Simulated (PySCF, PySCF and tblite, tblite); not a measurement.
**C₅H₁₀OS₂: telling isomers apart by computed NMR**

Can the signals of one isomer of C₅H₁₀OS₂ be assigned among several candidates?

Computed with tblite 0.8.0 (tight binding) and PySCF 2.14.0 (DFT, with response routines of our own); each step states its level. Atoms count from 0 throughout.

## 1. The starting structure

18 atoms, charge 0, multiplicity 1; geometry from: MMFF94s geometry. This is the first candidate.

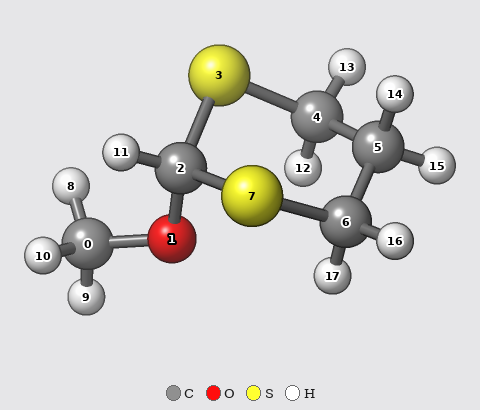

The starting geometry (carbon grey, oxygen red, sulfur yellow, hydrogen white), atoms numbered.

## 2. GFN2-xTB relaxation, isomer A, conformer 1

The job: settings as JSON, then the geometry in Å.

```
{"job": {"xc": "GFN2-xTB", "basis": "xTB", "kind": "relax"}, "charge": 0, "multiplicity": 1}
C      2.717700    -0.121000    -0.502700
O      1.346000     0.278800    -0.371700
C      0.970600     0.404500     1.006400
S      0.239500    -1.117900     1.642600
C     -1.132900    -1.305100     0.484500
C     -2.115200    -0.136600     0.521600
C     -1.514700     1.200400     0.083300
S     -0.200400     1.789100     1.201600
H      2.898500    -1.078800    -0.004600
H      2.919800    -0.234100    -1.563300
H      3.370100     0.650000    -0.098500
H      1.824500     0.656400     1.625500
H     -0.738100    -1.438700    -0.523600
H     -1.659100    -2.226400     0.732100
H     -2.552800    -0.038400     1.528500
H     -2.947900    -0.367900    -0.136500
H     -2.303600     1.959800     0.086800
H     -1.130900     1.132300    -0.936200
```

The run is started by

```console
$ OMP_NUM_THREADS=1 python ens_run.py task.json out
```

The driver reads the study from task.json and runs its stages one after another.

Log:

```text
step      E/eV     max force
  0    -717.12212    1.601
  1    -717.18944    0.506
  2    -717.20829    0.259
  3    -717.21638    0.236
  4    -717.22615    0.245
  5    -717.22931    0.169
  6    -717.23146    0.091
  7    -717.23257    0.091
  8    -717.23384    0.111
  9    -717.23520    0.138
 10    -717.23673    0.120
 11    -717.23826    0.108
 12    -717.23990    0.109
 13    -717.24170    0.112
 14    -717.24347    0.114
 15    -717.24488    0.078
 16    -717.24589    0.068
 17    -717.24671    0.072
 18    -717.24752    0.094
 19    -717.24828    0.079
 20    -717.24890    0.053
 21    -717.24940    0.045
 22    -717.24987    0.069
 23    -717.25031    0.077
 24    -717.25065    0.054
 25    -717.25086    0.036
 26    -717.25086    0.036
 27    -717.25095    0.033
 28    -717.25131    0.036
 29    -717.25144    0.036
 30    -717.25174    0.033
 31    -717.25189    0.029
 32    -717.25208    0.035
 33    -717.25228    0.039
 34    -717.25252    0.045
 35    -717.25275    0.047
 36    -717.25301    0.044
 37    -717.25335    0.045
 38    -717.25374    0.046
 39    -717.25413    0.045
 40    -717.25449    0.052
 41    -717.25490    0.060
 42    -717.25535    0.059
 43    -717.25581    0.056
 44    -717.25623    0.050
 45    -717.25664    0.054
 46    -717.25715    0.055
 47    -717.25780    0.074
 48    -717.25847    0.067
 49    -717.25906    0.059
 50    -717.25954    0.052
 51    -717.25997    0.049
 52    -717.26040    0.054
 53    -717.26077    0.038
 54    -717.26104    0.030
 55    -717.26121    0.043
 56    -717.26136    0.034
 57    -717.26148    0.030
 58    -717.26163    0.024
 59    -717.26176    0.028
 60    -717.26193    0.029
 61    -717.26205    0.023
 62    -717.26213    0.022
 63    -717.26222    0.025
 64    -717.26233    0.026
 65    -717.26248    0.028
 66    -717.26265    0.036
 67    -717.26278    0.032
 68    -717.26285    0.015
 69    -717.26288    0.013
 70    -717.26290    0.013
 71    -717.26292    0.016
 72    -717.26294    0.013
 73    -717.26296    0.006
 74    -717.26296    0.004
 75    -717.26297    0.004
 76    -717.26297    0.004
```

Gain 0.141 eV; displacement 0.18 Å root mean square.

## 3. Shieldings, isomer A, conformer 1: PBE0/pcSseg-1

The job: settings as JSON, then the geometry in Å.

```
{"job": {"xc": "PBE0", "basis": "pcSseg-1", "kind": "nmr", "pop": true}, "charge": 0, "multiplicity": 1}
C      2.592854    -0.198644    -0.488559
O      1.358420     0.457544    -0.299423
C      0.959112     0.536102     1.016263
S      0.311142    -1.068808     1.639240
C     -1.035934    -1.269545     0.426846
C     -2.074870    -0.164403     0.532210
C     -1.538680     1.175672     0.053958
S     -0.274600     1.852913     1.181027
H      2.552070    -1.222664    -0.103017
H      2.767846    -0.212620    -1.561909
H      3.401245     0.341888     0.014541
H      1.776531     0.798374     1.698577
H     -0.581795    -1.290941    -0.565190
H     -1.469808    -2.242856     0.649705
H     -2.411603    -0.075702     1.567660
H     -2.934310    -0.435869    -0.087578
H     -2.324191     1.929284     0.034410
H     -1.082189     1.096595    -0.932921
```

Log:

```text
coarse grid: 15968 points
cycle   1  E = -1067.3512195100  dE =  1.036e+00  |g| = 5.511e-01  |ddm| = 3.889e+00
cycle   2  E = -1067.3020831485  dE =  4.914e-02  |g| = 7.768e-01  |ddm| = 9.815e-01
cycle   3  E = -1067.4123895486  dE = -1.103e-01  |g| = 8.086e-02  |ddm| = 5.962e-01
cycle   4  E = -1067.4137160461  dE = -1.326e-03  |g| = 3.035e-02  |ddm| = 1.308e-01
cycle   5  E = -1067.4139150031  dE = -1.990e-04  |g| = 7.792e-03  |ddm| = 4.242e-02
cycle   6  E = -1067.4139264855  dE = -1.148e-05  |g| = 3.467e-03  |ddm| = 1.102e-02
cycle   7  E = -1067.4139293931  dE = -2.908e-06  |g| = 7.312e-04  |ddm| = 4.355e-03
final grid: 144464 points
cycle   8  E = -1067.4796436380  dE = -4.548e-05  |g| = 1.284e-02  |ddm| = 3.314e-02
cycle   9  E = -1067.4796130030  dE =  3.064e-05  |g| = 1.763e-02  |ddm| = 2.199e-02
cycle  10  E = -1067.4796789734  dE = -6.597e-05  |g| = 1.093e-03  |ddm| = 1.356e-02
cycle  11  E = -1067.4796792221  dE = -2.486e-07  |g| = 2.338e-04  |ddm| = 1.176e-03
cycle  12  E = -1067.4796792332  dE = -1.109e-08  |g| = 9.418e-05  |ddm| = 3.552e-04
cycle  13  E = -1067.4796792352  dE = -2.017e-09  |g| = 3.403e-05  |ddm| = 1.357e-04
cycle  14  E = -1067.4796792354  dE = -2.392e-10  |g| = 4.921e-06  |ddm| = 2.839e-05
converged SCF energy = -1067.4796792354

GIAO shielding tensors (ppm)
atom      isotropic    diamagn.    paramagn.     s11        s22        s33       span
  0 C      128.606     243.454    -114.848     93.430    107.447    184.940     91.510
  1 O      278.388     399.959    -121.572    235.406    282.922    316.834     81.427
  2 C       94.970     247.876    -152.907     57.341     88.170    139.397     82.056
  3 S      444.460    1055.723    -611.263    230.730    513.828    588.821    358.091
  4 C      155.653     248.444     -92.792    145.514    150.308    171.136     25.622
  5 C      155.490     247.178     -91.688    143.100    145.649    177.721     34.621
  6 C      154.701     248.038     -93.337    145.187    150.260    168.654     23.467
  7 S      391.988    1054.586    -662.599    121.779    489.596    564.589    442.810
  8 H       27.798      28.898      -1.100     23.489     26.763     33.142      9.653
  9 H       27.973      28.521      -0.547     23.661     25.544     34.714     11.053
 10 H       28.629      27.860       0.769     24.370     25.851     35.665     11.295
 11 H       26.881      30.807      -3.926     24.261     25.430     30.950      6.688
 12 H       28.263      30.741      -2.477     24.177     28.068     32.544      8.367
 13 H       29.353      29.672      -0.319     23.439     27.315     37.305     13.866
 14 H       29.605      29.283       0.321     26.906     27.364     34.543      7.636
 15 H       29.691      28.785       0.906     25.141     27.322     36.610     11.469
 16 H       29.304      29.112       0.192     23.603     27.045     37.264     13.661
 17 H       28.005      30.143      -2.137     24.258     27.379     32.379      8.121
```

Run time: 37 s. Hardware: 1 thread of Arm Neoverse V2, shared host; peak memory 0.93 GiB.

This run: HOMO -6.08 eV, LUMO 0.52 eV; dipole 1.94 D.

## 4. The ensemble, isomer A: properties at PBE0/pcSseg-1

The job: settings as JSON, then the geometry in Å.

```
{"job": {"study": "conf", "smiles": "COC1SCCCS1", "search": {"seed": 525, "n_embed": 90, "ff_keep": 18, "window": 2.5, "nmax": 5, "temps": [250, 298.15, 350], "t_ref": 298.15, "order": 0.0005}, "level": {"nmr": {"xc": "PBE0", "basis": "pcSseg-1"}}, "kind": "conf"}, "charge": 0, "multiplicity": 1}
C      2.592854    -0.198644    -0.488559
O      1.358420     0.457544    -0.299423
C      0.959112     0.536102     1.016263
S      0.311142    -1.068808     1.639240
C     -1.035934    -1.269545     0.426846
C     -2.074870    -0.164403     0.532210
C     -1.538680     1.175672     0.053958
S     -0.274600     1.852913     1.181027
H      2.552070    -1.222664    -0.103017
H      2.767846    -0.212620    -1.561909
H      3.401245     0.341888     0.014541
H      1.776531     0.798374     1.698577
H     -0.581795    -1.290941    -0.565190
H     -1.469808    -2.242856     0.649705
H     -2.411603    -0.075702     1.567660
H     -2.934310    -0.435869    -0.087578
H     -2.324191     1.929284     0.034410
H     -1.082189     1.096595    -0.932921
```

Log:

```text
conformer  sym    E(xTB)   E(DFT)   G(298.15 K)  weight  dipole/D
    1     C1      0.000    0.000    0.000   1.0000    1.937

mean shielding (ppm) by class
class atoms           250 K   298.15 K      350 K
  0 C  0            128.606    128.606    128.606
  1 O  1            278.387    278.387    278.387
  2 C  2              94.97      94.97      94.97
  3 S  3,7          418.224    418.224    418.224
  4 C  4,6          155.177    155.177    155.177
  5 C  5             155.49     155.49     155.49
  6 H  8,9,10        28.133     28.133     28.133
  7 H  11            26.881     26.881     26.881
  8 H  12,17         28.134     28.134     28.134
  9 H  13,16         29.329     29.329     29.329
 10 H  14            29.605     29.605     29.605
 11 H  15            29.691     29.691     29.691
```

The search (ETKDG, MMFF94s, GFN2-xTB) embedded 90 structures, kept 7 distinct ones after the force field and 3 after xTB; 1 was carried on (window 2.5 kcal/mol at the search's own energies). Energies: PBE0/pcSseg-1 with D3(BJ).

Conformer by conformer (298 K):

| no. | group | mirror pair | ΔE xTB | ΔE DFT | ΔG | weight (%) | μ (D) | C0–O1–C2–S3 (°) | A, B, C (GHz) |
| --- | --- | --- | --- | --- | --- | --- | --- | --- | --- |
| 1 | C1 | yes | 0.00 | 0.00 | 0.00 | 100.0 | 1.94 | -76 | 1.83, 1.39, 1.06 |

Energies in kcal/mol. ΔG holds xTB vibrations and rotation, symmetry numbers and mirror pairs.

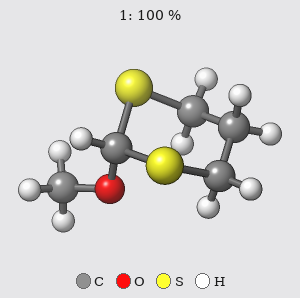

The one conformer.

Shifts against references run at the same level (17O H2O 336.1, 33S CS2 504, 13C TMS 186.9, 1H TMS 31.72 ppm of shielding), by class of atoms, at 298 K:

| atoms | environment | average |
| --- | --- | --- |
| C2 | sp3 CH bonded to O and 2 S | 92.0 |
| C0 | methyl carbon bonded to O | 58.3 |
| C4, C6 | sp3 CH2 bonded to S | 31.7 |
| C5 | sp3 CH2 in a ring | 31.4 |
| H11 | hydrogen on an sp3 CH bonded to O and 2 S | 4.84 |
| H8, H9, H10 | hydrogen on a methyl carbon bonded to O | 3.58 |
| H12, H17 | hydrogen on an sp3 CH2 bonded to S | 3.58 |
| H13, H16 | hydrogen on an sp3 CH2 bonded to S | 2.39 |
| H14 | hydrogen on an sp3 CH2 in a ring | 2.11 |
| H15 | hydrogen on an sp3 CH2 in a ring | 2.03 |
| O1 | ether oxygen | 57.7 |
| S3, S7 | sulfide sulfur | 86 |

Effective distances for nuclear Overhauser effects, ⟨r⁻⁶⟩^(−1/6) over all pairs of two classes (Å): H14···H15 1.77; H12···H13 1.99; H13···H15 2.44; H13···H14 2.53; H12···H15 2.55; H8···H11 2.69; H12···H14 3.06; H8···H12 3.80.

## 5. GFN2-xTB relaxation, isomer B, conformer 1

The job: settings as JSON, then the geometry in Å.

```
{"job": {"xc": "GFN2-xTB", "basis": "xTB", "kind": "relax"}, "charge": 0, "multiplicity": 1}
C     -2.450500     0.385700     0.537300
O     -1.122400    -0.075400     0.595200
C     -0.506700    -0.236800    -0.680500
C      0.569500    -1.300100    -0.593900
C      1.665100    -1.018700     0.441400
S      2.664500     0.427800    -0.011000
C      1.357700     1.670800    -0.031400
S      0.153000     1.339500    -1.318200
H     -3.081900    -0.328400    -0.003000
H     -2.844300     0.475200     1.563700
H     -2.514100     1.371300     0.063500
H     -1.271600    -0.592500    -1.396900
H      0.082600    -2.242600    -0.264400
H      1.011900    -1.503800    -1.575900
H      1.249400    -0.865900     1.439900
H      2.338300    -1.876800     0.501300
H      1.815400     2.642800    -0.231500
H      0.875300     1.734200     0.952700
```

Log:

```text
step      E/eV     max force
  0    -717.11267    1.119
  1    -717.16032    0.533
  2    -717.17851    0.257
  3    -717.18970    0.234
  4    -717.20015    0.281
  5    -717.20546    0.216
  6    -717.20809    0.092
  7    -717.20911    0.083
  8    -717.21004    0.091
  9    -717.21119    0.113
 10    -717.21239    0.088
 11    -717.21345    0.068
 12    -717.21442    0.073
 13    -717.21558    0.101
 14    -717.21707    0.106
 15    -717.21874    0.102
 16    -717.22022    0.097
 17    -717.22136    0.067
 18    -717.22229    0.077
 19    -717.22312    0.079
 20    -717.22377    0.060
 21    -717.22424    0.049
 22    -717.22462    0.055
 23    -717.22501    0.063
 24    -717.22540    0.058
 25    -717.22575    0.052
 26    -717.22609    0.055
 27    -717.22647    0.060
 28    -717.22692    0.063
 29    -717.22734    0.054
 30    -717.22769    0.051
 31    -717.22803    0.057
 32    -717.22848    0.056
 33    -717.22908    0.062
 34    -717.22974    0.056
 35    -717.23024    0.047
 36    -717.23052    0.039
 37    -717.23052    0.039
 38    -717.23063    0.034
 39    -717.23095    0.029
 40    -717.23103    0.028
 41    -717.23123    0.026
 42    -717.23133    0.026
 43    -717.23148    0.041
 44    -717.23160    0.038
 45    -717.23170    0.027
 46    -717.23178    0.026
 47    -717.23186    0.035
 48    -717.23195    0.043
 49    -717.23206    0.038
 50    -717.23215    0.027
 51    -717.23223    0.023
 52    -717.23230    0.020
 53    -717.23237    0.022
 54    -717.23243    0.018
 55    -717.23248    0.017
 56    -717.23253    0.019
 57    -717.23260    0.026
 58    -717.23267    0.025
 59    -717.23273    0.020
 60    -717.23277    0.016
 61    -717.23281    0.019
 62    -717.23286    0.023
 63    -717.23291    0.020
 64    -717.23295    0.014
 65    -717.23298    0.015
 66    -717.23302    0.020
 67    -717.23307    0.020
 68    -717.23313    0.017
 69    -717.23317    0.014
 70    -717.23320    0.014
 71    -717.23323    0.017
 72    -717.23326    0.017
 73    -717.23329    0.013
 74    -717.23331    0.015
 75    -717.23333    0.013
 76    -717.23336    0.015
 77    -717.23339    0.016
 78    -717.23342    0.013
 79    -717.23343    0.009
 80    -717.23344    0.011
 81    -717.23346    0.011
 82    -717.23347    0.007
 83    -717.23348    0.004
 84    -717.23348    0.003
```

Gain 0.121 eV; displacement 0.13 Å root mean square.

GFN2-xTB relaxation, isomer B, conformer 2:

The job: settings as JSON, then the geometry in Å.

```
{"job": {"xc": "GFN2-xTB", "basis": "xTB", "kind": "relax"}, "charge": 0, "multiplicity": 1}
C      2.816700     0.496100    -0.274500
O      1.751700    -0.346300    -0.722100
C      0.496000    -0.030700    -0.128800
C     -0.368800    -1.284600    -0.240300
C     -1.693900    -1.212200     0.518500
S     -2.838400     0.011900    -0.191400
C     -1.804300     1.487500    -0.026600
S     -0.290300     1.373500    -0.995200
H      3.740000     0.163800    -0.748200
H      2.622600     1.536600    -0.558500
H      2.929200     0.424000     0.809500
H      0.625700     0.231800     0.925200
H     -0.529400    -1.571600    -1.272500
H      0.210800    -2.126900     0.191600
H     -2.193800    -2.176300     0.469600
H     -1.534100    -0.980600     1.582300
H     -1.567600     1.673200     1.032700
H     -2.380800     2.337100    -0.382900
```

Log:

```text
step      E/eV     max force
  0    -716.99964    1.367
  1    -717.05343    0.525
  2    -717.06915    0.302
  3    -717.07784    0.240
  4    -717.08604    0.259
  5    -717.09016    0.189
  6    -717.09289    0.147
  7    -717.09467    0.146
  8    -717.09671    0.164
  9    -717.09895    0.174
 10    -717.10087    0.102
 11    -717.10224    0.101
 12    -717.10354    0.098
 13    -717.10515    0.131
 14    -717.10709    0.159
 15    -717.10897    0.128
 16    -717.11038    0.083
 17    -717.11126    0.075
 18    -717.11193    0.065
 19    -717.11266    0.072
 20    -717.11345    0.077
 21    -717.11416    0.073
 22    -717.11472    0.049
 23    -717.11518    0.053
 24    -717.11557    0.045
 25    -717.11591    0.051
 26    -717.11622    0.044
 27    -717.11651    0.051
 28    -717.11686    0.056
 29    -717.11733    0.052
 30    -717.11788    0.058
 31    -717.11836    0.046
 32    -717.11869    0.044
 33    -717.11893    0.037
 34    -717.11893    0.037
 35    -717.11905    0.031
 36    -717.11932    0.030
 37    -717.11941    0.030
 38    -717.11964    0.029
 39    -717.11975    0.030
 40    -717.11985    0.027
 41    -717.11994    0.024
 42    -717.12003    0.021
 43    -717.12010    0.021
 44    -717.12018    0.020
 45    -717.12027    0.022
 46    -717.12037    0.024
 47    -717.12049    0.030
 48    -717.12062    0.034
 49    -717.12076    0.030
 50    -717.12093    0.031
 51    -717.12115    0.035
 52    -717.12142    0.039
 53    -717.12169    0.041
 54    -717.12190    0.036
 55    -717.12208    0.037
 56    -717.12224    0.032
 57    -717.12241    0.041
 58    -717.12254    0.033
 59    -717.12262    0.019
 60    -717.12266    0.017
 61    -717.12271    0.019
 62    -717.12276    0.020
 63    -717.12281    0.016
 64    -717.12285    0.019
 65    -717.12291    0.023
 66    -717.12298    0.025
 67    -717.12307    0.028
 68    -717.12318    0.023
 69    -717.12327    0.023
 70    -717.12333    0.028
 71    -717.12337    0.022
 72    -717.12341    0.013
 73    -717.12344    0.012
 74    -717.12347    0.012
 75    -717.12348    0.011
 76    -717.12349    0.007
 77    -717.12350    0.006
 78    -717.12351    0.010
 79    -717.12352    0.011
 80    -717.12353    0.008
 81    -717.12354    0.007
 82    -717.12355    0.008
 83    -717.12356    0.008
 84    -717.12357    0.008
 85    -717.12358    0.006
 86    -717.12359    0.005
 87    -717.12359    0.005
 88    -717.12360    0.005
 89    -717.12360    0.005
 90    -717.12360    0.004
```

Relaxing gained 0.124 eV and moved the atoms by 0.14 Å on average (rms).

## 6. Shieldings, isomer B, conformer 1: PBE0/pcSseg-1

The job: settings as JSON, then the geometry in Å.

```
{"job": {"xc": "PBE0", "basis": "pcSseg-1", "kind": "nmr", "pop": false}, "charge": 0, "multiplicity": 1}
C     -2.367921     0.455567     0.559806
O     -1.114471    -0.187844     0.571903
C     -0.535373    -0.339016    -0.678841
C      0.605940    -1.350090    -0.604052
C      1.635789    -1.010883     0.463191
S      2.625229     0.455640     0.028085
C      1.257716     1.638046    -0.027153
S      0.065335     1.283149    -1.345819
H     -3.099954    -0.127801    -0.009578
H     -2.683527     0.532007     1.597877
H     -2.291362     1.455518     0.120020
H     -1.272315    -0.660322    -1.429008
H      0.170564    -2.324114    -0.366130
H      1.084229    -1.408838    -1.583432
H      1.150843    -0.822987     1.421286
H      2.354785    -1.821208     0.569826
H      1.674644     2.621014    -0.225534
H      0.731089     1.618480     0.925896
```

Log:

```text
coarse grid: 15968 points
cycle   1  E = -1067.3611330191  dE =  1.012e+00  |g| = 5.296e-01  |ddm| = 3.883e+00
cycle   2  E = -1067.3207777645  dE =  4.036e-02  |g| = 7.333e-01  |ddm| = 1.010e+00
cycle   3  E = -1067.4166126290  dE = -9.583e-02  |g| = 8.678e-02  |ddm| = 6.201e-01
cycle   4  E = -1067.4179940960  dE = -1.381e-03  |g| = 3.393e-02  |ddm| = 1.257e-01
cycle   5  E = -1067.4182404734  dE = -2.464e-04  |g| = 8.172e-03  |ddm| = 4.256e-02
cycle   6  E = -1067.4182545533  dE = -1.408e-05  |g| = 2.921e-03  |ddm| = 1.022e-02
cycle   7  E = -1067.4182564847  dE = -1.931e-06  |g| = 6.448e-04  |ddm| = 3.534e-03
final grid: 144464 points
cycle   8  E = -1067.4837834710  dE = -4.453e-05  |g| = 1.322e-02  |ddm| = 3.515e-02
cycle   9  E = -1067.4837504517  dE =  3.302e-05  |g| = 1.829e-02  |ddm| = 2.323e-02
cycle  10  E = -1067.4838206428  dE = -7.019e-05  |g| = 1.240e-03  |ddm| = 1.417e-02
cycle  11  E = -1067.4838209709  dE = -3.282e-07  |g| = 2.267e-04  |ddm| = 1.312e-03
cycle  12  E = -1067.4838209810  dE = -1.011e-08  |g| = 1.071e-04  |ddm| = 4.030e-04
cycle  13  E = -1067.4838209836  dE = -2.573e-09  |g| = 3.760e-05  |ddm| = 1.546e-04
cycle  14  E = -1067.4838209839  dE = -2.938e-10  |g| = 4.338e-06  |ddm| = 2.960e-05
converged SCF energy = -1067.4838209839

GIAO shielding tensors (ppm)
atom      isotropic    diamagn.    paramagn.     s11        s22        s33       span
  0 C      128.922     243.570    -114.648     93.688    108.400    184.676     90.988
  1 O      293.721     399.021    -105.300    269.115    293.709    318.339     49.225
  2 C       99.766     246.924    -147.158     66.321     91.721    141.257     74.936
  3 C      148.779     246.123     -97.344    131.704    141.886    172.747     41.043
  4 C      156.081     247.084     -91.003    145.585    150.460    172.197     26.612
  5 S      469.427    1053.920    -584.493    303.591    530.167    574.523    270.932
  6 C      148.967     250.612    -101.645    125.118    150.012    171.770     46.652
  7 S      462.354    1056.254    -593.900    274.585    487.600    624.877    350.291
  8 H       28.687      28.400       0.287     24.364     25.812     35.885     11.522
  9 H       27.936      28.401      -0.466     23.693     25.438     34.675     10.982
 10 H       27.479      29.039      -1.559     22.719     26.921     32.799     10.080
 11 H       27.356      31.684      -4.328     24.194     25.799     32.076      7.882
 12 H       29.489      29.720      -0.232     25.239     27.528     35.700     10.461
 13 H       29.418      29.440      -0.021     26.732     27.325     34.198      7.466
 14 H       28.058      29.728      -1.670     24.259     27.667     32.248      7.989
 15 H       29.468      28.535       0.933     23.518     27.203     37.682     14.164
 16 H       28.679      29.229      -0.551     22.402     26.933     36.700     14.298
 17 H       27.015      30.332      -3.318     21.535     27.734     31.775     10.241
```

Wall time 35 s (1 thread of Arm Neoverse V2, shared host); peak memory 0.94 GiB.

Key values: HOMO -6.19 eV, LUMO 0.60 eV; dipole 2.48 D.

(Continued in part 2 of 3.)
